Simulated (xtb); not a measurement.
# Property calculation of CH$_{5}$NSZn (charge +1)

- system: CH$_{5}$NSZn, charge +1, multiplicity 2
- method: GFN2-xTB, GBSA solvent dmf (xtb 6.7.1)

The geometry was optimised with GFN2-xTB.

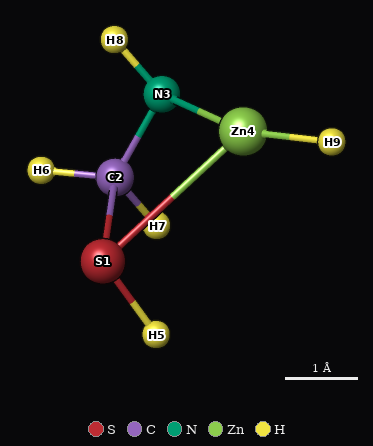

The structure (ball-and-stick view, seen at a tilt; atoms are numbered from 1 in the order of the input). Sticks mark near contacts.

Key numbers:

```json
{"quantity": "outcome", "value": "converged"}
{"quantity": "electrons treated", "value": "21"}
{"quantity": "total energy", "value": "−11.011313 hartree"}
{"quantity": "dispersion energy", "value": "−0.004527 hartree"}
{"quantity": "solvation energy", "value": "−0.089470 hartree"}
{"quantity": "basis functions", "value": "27"}
{"quantity": "hardware", "value": "1 thread of Arm Neoverse V1, 24 GiB of memory available, shared host"}
{"quantity": "peak memory", "value": "0.075 GiB"}
```

Notes:

Settings chosen away from the usual ones: method = gfn2-xtb; task = fod; x = {"max_iter": 500, "surface_grid": "tight", "broyden_damping": 1.0}; geo = {"prev": 1}; partner = cation; sm = GBSA; solvent = dmf.

The input (start.xyz):
```
9

S      0.47989     1.19733    -1.03989
C      0.91156    -0.36955     0.14427
N     -0.05773    -0.48715     1.10367
Zn    -1.61734     0.21222     0.26725
H      0.30682     0.52537    -2.17278
H      1.92356    -0.15729     0.49088
H      0.90535    -1.16373    -0.59926
H      0.26084    -0.10074     1.98455
H     -3.02456     0.29724    -0.19588
```

File xcontrol:
```
$chrg 1
$spin 1
$gbsa
   gbsagrid=tight
$scc
   broydamp=1.0
$end
```

Run as:
```bash
xtb start.xyz --gbsa dmf --iterations 500 -I xcontrol --fod --gfn 2 | tee start.out
```

What the program printed:
```
* xtb version 6.7.1
   ID    Z sym.   atoms
    1   16 S      1
    2    6 C      2
    3    7 N      3
    4   30 Zn     4
    5    1 H      5-9

           -------------------------------------------------
          |                Calculation Setup                |
           -------------------------------------------------

          program call               : xtb start.xyz --gbsa dmf --iterations 500 -I xcontrol --fod --gfn 2
          coordinate file            : start.xyz
          omp threads                :                     1

           -------------------------------------------------
          |                 G F N 2 - x T B                 |
           -------------------------------------------------

      * Hamiltonian:
        H0-scaling (s, p, d)           1.850000    2.230000    2.230000
        zeta-weighting                 0.500000
      * Dispersion:
        s8                             2.700000
        a1                             0.520000
        a2                             5.000000
        s9                             5.000000
      * Repulsion:
        kExp                           1.500000    1.000000
        rExp                           1.000000
      * Coulomb:
        alpha                          2.000000
        third order                    shell-resolved
        anisotropic                    true
        a3                             3.000000
        a5                             4.000000
        cn-shift                       1.200000
        cn-exp                         4.000000
        max-rad                        5.000000

      * Solvation model:               GBSA
        Solvent                        dmf
        Parameter file                 internal GFN2-xTB/GBSA
        Dielectric constant                3.7000E+01
        Reference state                gsolv [1 M gas/solution]
        Free energy shift                  3.3571E-03 Eh       2.1066E+00 kcal/mol
        Temperature                        2.9815E+02 K
        Density                            9.5000E-01 kg/L
        Solvent mass                       7.3100E+01 g/mol
        Interaction kernel             Still
        Born radius scaling (c1)           1.7181E+00
        Born radii integrator          GBOBC
        Born offset                        0.0000E+00 a0       0.0000E+00 AA
        H-bond correction              true
        Ion screening                  false
        Surface tension                    1.0000E-05 Eh       1.5569E+01 dyn/cm
        Grid points                               974 per atom

          ...................................................
          :                      SETUP                      :
          :.................................................:
          :  # basis functions                  27          :
          :  # atomic orbitals                  26          :
          :  # shells                           14          :
          :  # electrons                        21          :
          :  max. iterations                   500          :
          :  Hamiltonian                  GFN2-xTB          :
          :  restarted?                      false          :
          :  GBSA solvation                   true          :
          :  PC potential                    false          :
          :  electronic temp.         5000.0000000     K    :
          :  accuracy                    1.0000000          :
          :  -> integral cutoff          0.2500000E+02      :
          :  -> integral neglect         0.1000000E-07      :
          :  -> SCF convergence          0.1000000E-05 Eh   :
          :  -> wf. convergence          0.1000000E-03 e    :
          :  Broyden damping             1.0000000          :
          :  net charge                          1          :
          :  unpaired electrons                  1          :
          ...................................................

 iter      E             dE          RMSdq      gap      omega  full diag
   1    -10.9273009 -0.109273E+02  0.129E+01    3.22       0.0  T
   2    -10.0523824  0.874919E+00  0.129E+01    1.97       1.0  T
   3    -10.4909427 -0.438560E+00  0.689E+00    2.70       1.0  T
   4    -11.0711054 -0.580163E+00  0.417E+00    4.06       1.0  T
   5    -11.0968147 -0.257092E-01  0.274E+00    4.09       1.0  T
   6    -11.0902596  0.655511E-02  0.263E+00    4.14       1.0  T
   7    -11.1005304 -0.102708E-01  0.124E+00    4.05       1.0  T
   8    -11.1020961 -0.156570E-02  0.702E-01    4.14       1.0  T
   9    -11.1022876 -0.191499E-03  0.565E-01    4.12       1.0  T
  10    -11.1026772 -0.389689E-03  0.138E-01    4.10       1.0  T
  11    -11.1027059 -0.286595E-04  0.499E-02    4.09       1.0  T
  12    -11.1027099 -0.400855E-05  0.357E-03    4.09       9.3  T
  13    -11.1027099 -0.188038E-07  0.147E-03    4.08      22.7  T
  14    -11.1027099 -0.743361E-09  0.140E-03    4.09      23.9  T
  15    -11.1027099 -0.194570E-08  0.306E-04    4.08     109.1  T
  16    -11.1027099 -0.927880E-10  0.684E-05    4.08     487.5  T

   *** convergence criteria satisfied after 16 iterations ***

         #    Occupation            Energy/Eh            Energy/eV
      -------------------------------------------------------------
         1        2.0000           -0.7854889             -21.3742
       ...           ...                  ...                  ...
         5        1.9997           -0.5743919             -15.6300
         6        1.9994           -0.5623255             -15.3017
         7        1.9953           -0.5283657             -14.3776
         8        1.9942           -0.5250845             -14.2883
         9        1.8770           -0.4746533             -12.9160
        10        1.6725           -0.4550207             -12.3817
        11        1.4509           -0.4407537             -11.9935 (HOMO)
        12        0.0107           -0.2906349              -7.9086 (LUMO)
        13        0.0001           -0.2129888              -5.7957
        14        0.0000           -0.1828954              -4.9768
        15        0.0000           -0.1339809              -3.6458
        16                         -0.0696693              -1.8958
       ...                                ...                  ...
        26                          0.8352501              22.7283
      -------------------------------------------------------------
                  HL-Gap            0.1501188 Eh            4.0849 eV
             Fermi-level           -0.4028796 Eh          -10.9629 eV

 SCC (total)                   0 d,  0 h,  0 min,  0.006 sec
 SCC setup                      ...        0 min,  0.000 sec (  6.768%)
 Dispersion                     ...        0 min,  0.000 sec (  0.523%)
 classical contributions        ...        0 min,  0.000 sec (  0.135%)
 integral evaluation            ...        0 min,  0.001 sec (  9.188%)
 iterations                     ...        0 min,  0.004 sec ( 64.800%)
 molecular gradient             ...        0 min,  0.001 sec ( 17.051%)
 printout                       ...        0 min,  0.000 sec (  1.295%)

         :::::::::::::::::::::::::::::::::::::::::::::::::::::
         ::                     SUMMARY                     ::
         :::::::::::::::::::::::::::::::::::::::::::::::::::::
         :: total energy             -11.011313418113 Eh    ::
         :: w/o Gsasa/hb/shift       -10.997094223704 Eh    ::
         :: gradient norm              0.025161119689 Eh/a0 ::
         :: HOMO-LUMO gap              4.084941227325 eV    ::
         ::.................................................::
         :: SCC energy               -11.102706550707 Eh    ::
         :: -> isotropic ES            0.141226289663 Eh    ::
         :: -> anisotropic ES         -0.004723640811 Eh    ::
         :: -> anisotropic XC          0.008255943868 Eh    ::
         :: -> dispersion             -0.004526630845 Eh    ::
         :: -> Gsolv                  -0.089469985080 Eh    ::
         ::    -> Gelec               -0.075250790671 Eh    ::
         ::    -> Gsasa               -0.009385517612 Eh    ::
         ::    -> Ghb                 -0.008190745888 Eh    ::
         ::    -> Gshift               0.003357069090 Eh    ::
         :: repulsion energy           0.091393132594 Eh    ::
         :: add. restraining           0.000000000000 Eh    ::
         :: total charge               1.000000000004 e     ::
         :::::::::::::::::::::::::::::::::::::::::::::::::::::

           -------------------------------------------------
          |                Property Printout                |
           -------------------------------------------------

    * Orbital Energies and Occupations

         #    Occupation            Energy/Eh            Energy/eV
      -------------------------------------------------------------
         1        2.0000           -0.7854889             -21.3742
         2        2.0000           -0.7042335             -19.1632
         3        2.0000           -0.6321986             -17.2030
         4        1.9999           -0.5976799             -16.2637
         5        1.9997           -0.5743919             -15.6300
         6        1.9994           -0.5623255             -15.3017
         7        1.9953           -0.5283657             -14.3776
         8        1.9942           -0.5250845             -14.2883
         9        1.8770           -0.4746533             -12.9160
        10        1.6725           -0.4550207             -12.3817
        11        1.4509           -0.4407537             -11.9935 (HOMO)
        12        0.0107           -0.2906349              -7.9086 (LUMO)
        13        0.0001           -0.2129888              -5.7957
        14        0.0000           -0.1828954              -4.9768
        15        0.0000           -0.1339809              -3.6458
        16                         -0.0696693              -1.8958
        17                         -0.0656181              -1.7856
        18                         -0.0614905              -1.6732
        19                         -0.0304102              -0.8275
        20                          0.0557241               1.5163
        21                          0.0928591               2.5268
        22                          0.1288037               3.5049
       ...                                ...                  ...
        26                          0.8352501              22.7283
      -------------------------------------------------------------
                  HL-Gap            0.1501188 Eh            4.0849 eV
             Fermi-level           -0.4028796 Eh          -10.9629 eV

     #   Z          covCN         q      C6AA      α(0)
     1  16          2.467    -0.034   142.454    20.088
     2   6          3.906     0.012    20.323     6.408
     3   7          2.563    -0.228    26.023     7.576
     4  30          2.508     0.270   121.957    21.572
     5   1          0.923     0.265     0.822     1.418
     6   1          0.924     0.139     1.466     1.893
     7   1          0.925     0.154     1.368     1.829
     8   1          0.860     0.269     0.812     1.412
     9   1          0.891     0.153     1.374     1.834

 Mol. C6AA /au·bohr⁶  :       1423.051275
 Mol. C8AA /au·bohr⁸  :      60731.460815
 Mol. α(0) /au        :         64.031068

NFOD :     0.9376

 Loewdin FODpop      n(s)   n(p)   n(d)
     1      0.3759   0.001  0.371  0.005
     2      0.0375   0.002  0.036  0.000
     3      0.3509   0.012  0.339  0.000
     4      0.0494   0.004  0.046  0.000
     5      0.0019   0.002  0.000  0.000
     6      0.0211   0.021  0.000  0.000
     7      0.0250   0.025  0.000  0.000
     8      0.0107   0.011  0.000  0.000
     9      0.0652   0.065  0.000  0.000

Wiberg/Mayer (AO) data.
largest (>0.10) Wiberg bond orders for each atom

 ---------------------------------------------------------------------------
     #   Z sym  total        # sym  WBO       # sym  WBO       # sym  WBO
 ---------------------------------------------------------------------------
     1  16      2.055 --     5      0.912     2      0.748     4      0.236
                             3      0.110
     2   6      3.888 --     3      1.263     6      0.925     7      0.908
                             1      0.748
     3   7      2.932 --     2      1.263     8      0.879     4      0.580
                             1      0.110
     4  30      1.642 --     9      0.754     3      0.580     1      0.236
     5   1      0.926 --     1      0.912
     6   1      0.947 --     2      0.925
     7   1      0.944 --     2      0.908
     8   1      0.910 --     3      0.879
     9   1      0.875 --     4      0.754
 ---------------------------------------------------------------------------

Topologies differ in total number of bonds
Writing topology from bond orders to xtbtopo.mol

molecular dipole:
                 x           y           z       tot (Debye)
 q only:       -0.632       0.153      -0.450
   full:       -0.119       0.291      -0.338       1.173
molecular quadrupole (traceless):
                xx          xy          yy          xz          yz          zz
 q only:        5.834      -2.296      -8.003       0.097      -0.478       2.169
  q+dip:        3.528      -2.318      -7.834       1.192       1.011       4.306
   full:        1.365      -2.030      -6.543      -0.333       1.413       5.178

 cube_pthr     :   0.050
 cube_step     :   0.400
 cube_boundoffset     :   3.000
 non-zero P (%):   3.439   nmat:      13
 Grid Boundaries (x y z) :
   6.6350015842748942        5.2626257807917920        6.7502559806154956
  -8.7155900474819994       -5.1991309830045456       -7.1059591290528008
 Total # of points       36855
 writing fod.cub
 N    (numint) :  0.763
cpu  time for cube

           -------------------------------------------------
          | TOTAL ENERGY              -11.011313418113 Eh   |
          | GRADIENT NORM               0.025161119689 Eh/α |
          | HOMO-LUMO GAP               4.084941227325 eV   |
           -------------------------------------------------

------------------------------------------------------------------------
------------------------------------------------------------------------
 total:
 *  cpu-time:     0 d,  0 h,  0 min,  0.061 sec
 * ratio c/w:     1.000 speedup
 SCF:
 *  cpu-time:     0 d,  0 h,  0 min,  0.006 sec
 * ratio c/w:     1.000 speedup
```

File fod:
```
0.37591286
    0.03749507
    0.35089561
    0.04938382
    0.00194339
    0.02107791
    0.02502929
    0.01071439
    0.06515844
```

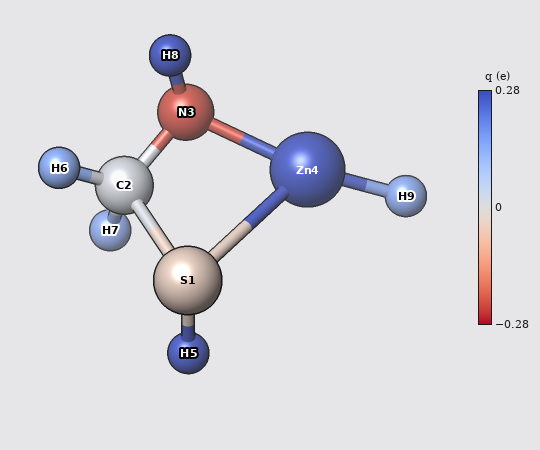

Mulliken charges, as the colour of each atom (ball-and-stick view, seen on its broad side; atoms are numbered from 1 in the order of the input). By element: S −0.03, C +0.01, N −0.23, Zn +0.27 and H +0.14 to +0.27 e.
